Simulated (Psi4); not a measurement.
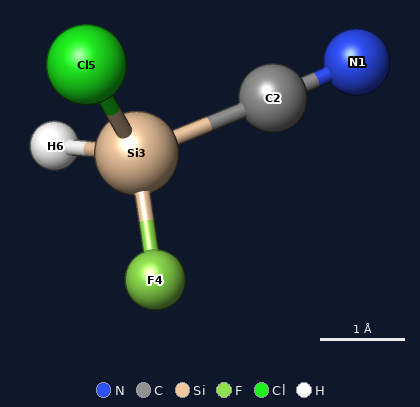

The structure as given in the input (ball-and-stick view, seen at a tilt; atoms are numbered from 1 in the order of the input).

# Run report: CHClFNSi, single-point calculation

CHClFNSi, SMILES N#C[SiH](F)Cl, computed with PBE/6-311+G**, RKS (Psi4 1.11).

The geometry comes from this level: PBE0-D4/def2-TZVP.

**Log**
```
Psi4 1.11 release

   => Loading Basis Set <=

    Name: 6-311+G**
    Role: ORBITAL
    Keyword: BASIS

         ---------------------------------------------------------
                                   SCF
                              RKS Reference
                        1 Threads,   1525 MiB Core
         ---------------------------------------------------------

  ==> Geometry <==

    Molecular point group: c1
    Full point group: C1

    Geometry (in Angstrom), charge = 0, multiplicity = 1:

       Center              X                  Y                   Z               Mass
    ------------   -----------------  -----------------  -----------------  -----------------
         N           -2.337747895014     0.663745812104     1.281151416575    14.003074004430
         C           -1.403247895014     0.546245812104     0.619351416575    12.000000000000
         SI           0.051952104986     0.353645812104    -0.489148583425    27.976926534650
         F            1.132752104986     1.405045812104    -0.021448583425    18.998403162730
         CL           0.770252104986    -1.517254187896    -0.268348583425    34.968852682000
         H           -0.331547895014     0.614845812104    -1.881348583425     1.007825032230

  Running in c1 symmetry.

  Rotational constants: A =      0.14835  B =      0.07779  C =      0.05534 [cm^-1]
  Rotational constants: A =   4447.47886  B =   2331.99669  C =   1659.10951 [MHz]
  Nuclear repulsion =  256.963226046751402

  Charge       = 0
  Multiplicity = 1
  Electrons    = 54
  Nalpha       = 27
  Nbeta        = 27

  ==> Algorithm <==

  SCF Algorithm Type is DF.
  DIIS enabled.
  MOM disabled.
  Fractional occupation disabled.
  Guess Type is MODHUCKEL.
  Energy threshold   = 1.00e-06
  Density threshold  = 1.00e-06
  Integral threshold = 1.00e-12

  ==> Primary Basis <==

  Basis Set: 6-311+G**
    Blend: 6-311+G**
    Number of shells: 62
    Number of basis functions: 132
    Number of Cartesian functions: 137
    Spherical Harmonics?: true
    Max angular momentum: 2

  ==> DFT Potential <==

   => LibXC <=

    Version 7.1.2

   => Composite Functional: PBE <=

    PBE GGA Exchange-Correlation Functional

    Deriv               =              1
    GGA                 =           TRUE
    Meta                =          FALSE

    Exchange Hybrid     =          FALSE
    MP2 Hybrid          =          FALSE

   => Exchange Functionals <=

    1.0000     XC_GGA_X_PBE

   => Correlation Functionals <=

    1.0000     XC_GGA_C_PBE

   => LibXC Density Thresholds  <==

    XC_GGA_C_PBE:  1.00E-12
    XC_GGA_X_PBE:  1.00E-15

   => Molecular Quadrature <=

    Radial Scheme          =       TREUTLER
    Pruning Scheme         =           NONE
    Nuclear Scheme         =       TREUTLER

    Blocking Scheme        =         OCTREE
    BS radius alpha        =              1
    Pruning alpha          =              1
    Radial Points          =             75
    Spherical Points       =            302
    Total Points           =         131231
    Total Blocks           =           1062
    Max Points             =            256
    Max Functions          =            124
    Weights Tolerance      =       1.00E-15

   => Loading Basis Set <=

    Name: (6-311+G** AUX)
    Role: JKFIT
    Keyword: DF_BASIS_SCF

  ==> Integral Setup <==

  DFHelper Memory: AOs need 0.083 GiB; user supplied 0.771 GiB.
  SCF_SUBTYPE=INCORE selected. In-core MEM_DF algorithm will be used.
  Using in-core AOs.

  ==> MemDFJK: Density-Fitted J/K Matrices <==

    J tasked:                   Yes
    K tasked:                    No
    wK tasked:                   No
    Memory [MiB]:               789
    Algorithm:                 Core
    Schwarz Cutoff:           1E-12
    Mask sparsity (%):       6.6690
    Fitting Condition:        1E-10

   => Auxiliary Basis Set <=

  Basis Set: (6-311+G** AUX)
    Blend: HEAVY-AUG-CC-PVTZ-JKFIT
    Number of shells: 184
    Number of basis functions: 634
    Number of Cartesian functions: 788
    Spherical Harmonics?: true
    Max angular momentum: 4

  Cached 100.0% of DFT collocation blocks in 0.347 [GiB].

  Minimum eigenvalue in the overlap matrix is 5.4648743496E-04.
  Reciprocal condition number of the overlap matrix is 7.0590537430E-05.
    Using symmetric orthogonalization.

  ==> Pre-Iterations <==

   -------------------------------------------------------
    Irrep   Nso     Nmo     Nalpha   Nbeta   Ndocc  Nsocc
   -------------------------------------------------------
     A        132     132      27      27      27       0
   -------------------------------------------------------
    Total     132     132      27      27      27       0
   -------------------------------------------------------

  ==> Iterations <==

                           Total Energy        Delta E     RMS |[F,P]|

   @DF-RKS iter   1:  -941.41216732158330   -9.41412e+02   1.53191e-02 DIIS/ADIIS
   @DF-RKS iter   2:  -939.83143234792624    1.58073e+00   1.93661e-02 DIIS/ADIIS
   @DF-RKS iter   3:  -941.80250499598253   -1.97107e+00   1.07371e-02 DIIS/ADIIS
   @DF-RKS iter   4:  -942.36293649895322   -5.60432e-01   5.40199e-03 DIIS/ADIIS
   @DF-RKS iter   5:  -942.53785925612931   -1.74923e-01   3.44936e-03 DIIS/ADIIS
   @DF-RKS iter   6:  -942.61701590915243   -7.91567e-02   7.31587e-04 DIIS/ADIIS
   @DF-RKS iter   7:  -942.62020849335818   -3.19258e-03   2.98545e-04 DIIS/ADIIS
   @DF-RKS iter   8:  -942.62088576322219   -6.77270e-04   5.23831e-05 DIIS
   @DF-RKS iter   9:  -942.62090973589147   -2.39727e-05   1.53447e-05 DIIS
   @DF-RKS iter  10:  -942.62091175490775   -2.01902e-06   4.23884e-06 DIIS
   @DF-RKS iter  11:  -942.62091189455998   -1.39652e-07   1.20301e-06 DIIS
   @DF-RKS iter  12:  -942.62091190554122   -1.09812e-08   3.38335e-07 DIIS
  Energy and wave function converged.

  ==> Post-Iterations <==

   Electrons on quadrature grid:
      Ntotal   =   54.0000062539 ; deviation = 6.254e-06

    Orbital Energies [Eh]
    ---------------------

    Doubly Occupied:

       1A   -100.727420     2A    -65.510223     3A    -24.289790
       4A    -14.016663     5A     -9.931381     6A     -9.222030
       7A     -7.046050     8A     -7.038888     9A     -7.038412
      10A     -5.163349    11A     -3.575813    12A     -3.574195
      13A     -3.571125    14A     -1.139922    15A     -0.859880
      16A     -0.803976    17A     -0.578391    18A     -0.484599
      19A     -0.449575    20A     -0.442923    21A     -0.403443
      22A     -0.378026    23A     -0.350943    24A     -0.341756
      25A     -0.340069    26A     -0.330160    27A     -0.321316

    Virtual:

      28A     -0.093799    29A     -0.084897    30A     -0.026869
      31A     -0.010418    32A      0.006964    33A      0.009640
      34A      0.023532    35A      0.038226    36A      0.049087
      37A      0.067608    38A      0.068587    39A      0.074395
      40A      0.078309    41A      0.083357    42A      0.103273
      43A      0.111269    44A      0.125559    45A      0.136512
      46A      0.184897    47A      0.190666    48A      0.211395
      49A      0.216103    50A      0.227703    51A      0.252142
      52A      0.255927    53A      0.272958    54A      0.285868
      55A      0.295035    56A      0.355043    57A      0.362126
      58A      0.374329    59A      0.424374    60A      0.431771
      61A      0.448213    62A      0.473227    63A      0.487323
      64A      0.560080    65A      0.588705    66A      0.595744
      67A      0.635241    68A      0.651351    69A      0.728978
      70A      0.758194    71A      0.777267    72A      0.787102
      73A      0.823883    74A      0.834471    75A      0.848539
      76A      0.853274    77A      0.883080    78A      0.895439
      79A      1.027490    80A      1.116145    81A      1.143708
      82A      1.173031    83A      1.188848    84A      1.199966
      85A      1.230571    86A      1.266085    87A      1.315883
      88A      1.332093    89A      1.350087    90A      1.373193
      91A      1.437419    92A      1.483421    93A      1.522407
      94A      1.884406    95A      1.931515    96A      1.966766
      97A      1.975310    98A      2.167758    99A      2.182650
     100A      2.298799   101A      2.337844   102A      2.453563
     103A      2.457562   104A      2.554803   105A      2.773077
     106A      2.782855   107A      2.926787   108A      3.050261
     109A      3.627896   110A      3.637680   111A      3.684214
     112A      3.691056   113A      3.822325   114A      3.831529
     115A      4.025152   116A      4.413554   117A      5.512767
     118A      6.151149   119A      6.163002   120A      6.194720
     121A      9.508879   122A     11.113644   123A     11.206096
     124A     11.216695   125A     23.719011   126A     25.636827
     127A     25.685446   128A     26.022061   129A     35.451890
     130A     66.287899   131A    140.385199   132A    214.804535

    Final Occupation by Irrep:
              A
    DOCC [    27 ]
    NA   [    27 ]
    NB   [    27 ]

  @DF-RKS Final Energy:  -942.62091190554122

   => Energetics <=

    Nuclear Repulsion Energy =            256.9632260467514016
    One-Electron Energy =               -1812.3372996574698846
    Two-Electron Energy =                 684.5602394046646850
    DFT Exchange-Correlation Energy =     -71.8070776994875644
    Empirical Dispersion Energy =           0.0000000000000000
    VV10 Nonlocal Energy =                  0.0000000000000000
    Total Energy =                       -942.6209119055412202

Computation Completed

Properties will be evaluated at   0.000000,   0.000000,   0.000000 [a0]

Properties computed using the SCF density matrix

 Multipole Moments:

 ------------------------------------------------------------------------------------
     Multipole            Electronic (a.u.)      Nuclear  (a.u.)        Total (a.u.)
 ------------------------------------------------------------------------------------

 L = 1.  Multiply by 2.5417464519 to convert [e a0] to [Debye]
 Dipole X            :          2.5341429           -2.0765942            0.4575487
 Dipole Y            :         -0.8126230            0.6456700           -0.1669530
 Dipole Z            :          0.6332706           -1.5122033           -0.8789327
 Magnitude           :                                                    1.0048615

 ------------------------------------------------------------------------------------

	total time  =          6 seconds =       0.10 minutes

    Psi4 run time: 0:00:05.52
```

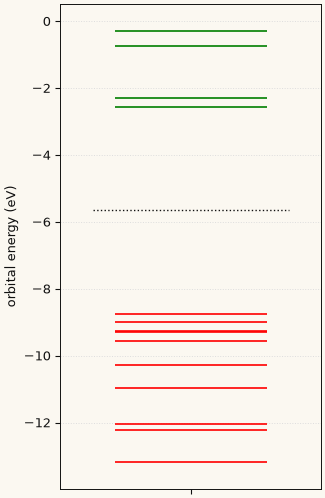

Orbital energies near the frontier; the dotted line parts filled from empty levels, and levels within 0.02 eV of each other stand side by side. Highest filled −8.74 eV, lowest empty −2.55 eV, 6.19 eV apart.

This output came from the following input.

**Input file (calc.inp)**
```
memory 1600 MB

molecule {
  N     -1.977800     0.308700     1.400100
  C     -1.043300     0.191200     0.738300
  Si     0.411900    -0.001400    -0.370200
  F      1.492700     1.050000     0.097500
  Cl     1.130200    -1.872300    -0.149400
  H      0.028400     0.259800    -1.762400
  symmetry c1
}

set basis 6-311+G**
set scf_type df
set guess modhuckel

E = energy("pbe")
```

Command:
```bash
psi4 -n 1 calc.inp calc.out
```

**Summary**

| quantity | value |
| --- | --- |
| outcome | converged |
| total energy | −942.620912 hartree |
| basis functions | 132 |
| HOMO | −8.74 eV |
| LUMO | −2.55 eV |
| dipole moment | 2.55 D |
| hardware | 1 thread of Intel Xeon (Sapphire Rapids), 16 GiB of memory available, shared host |
| wall time | 6.6 s |
| peak memory | 0.65 GiB |
